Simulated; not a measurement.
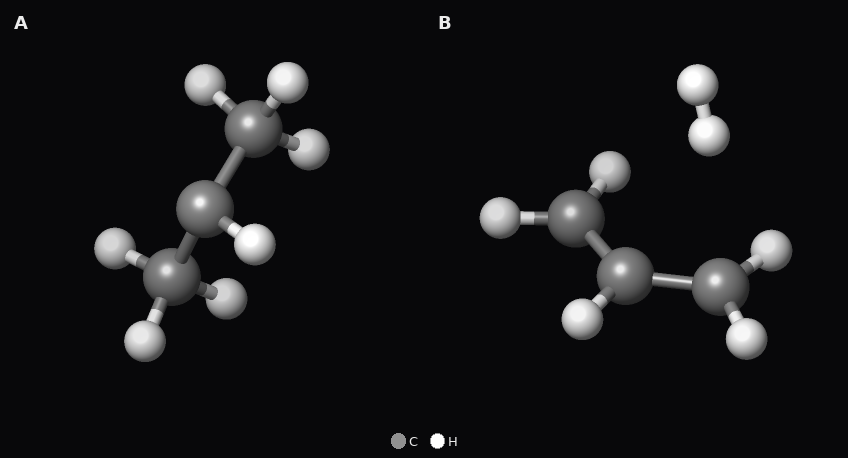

2 stationary structures of one formula. Charge −1, singlet. Geometries: PBE0-D4/def2-TZVPD. Electronic energies: ωB97M-V/def2-TZVPPD, without zero-point energy. No frequency run is at hand to confirm each as a minimum. Each is one conformer, not always the lowest.

> Rank them by energy, lowest first.

A is lowest; B lies 25.8 kJ/mol above it.

Give E(B) − E(A) in kJ/mol at these levels too: B3LYP-D4/def2-TZVPPD; ωB97M-V/def2-TZVPPD; PBE0-D4/def2-TZVPD; r2SCAN-D4/def2-TZVPPD; PBE-D4/def2-TZVPPD; PBE0-D4/def2-TZVPPD; RHF-CCSD(T) (frozen core)/def2-TZVPPD.

```csv
level,E(B) − E(A) (kJ/mol)
B3LYP-D4/def2-TZVPPD,+13.0
ωB97M-V/def2-TZVPPD,+25.8
PBE0-D4/def2-TZVPD,+29.1
r2SCAN-D4/def2-TZVPPD,+21.9
PBE-D4/def2-TZVPPD,+20.2
PBE0-D4/def2-TZVPPD,+30.0
RHF-CCSD(T) (frozen core)/def2-TZVPPD,+27.9
```

Cost: 14 timed runs behind this (inputs of 10 atoms) took 2.2 s to 8.6 min of wall time each (median 4.9 s), on 2 threads of Arm Neoverse V2. The hosts were shared, so the times are rough. The program was a development build.
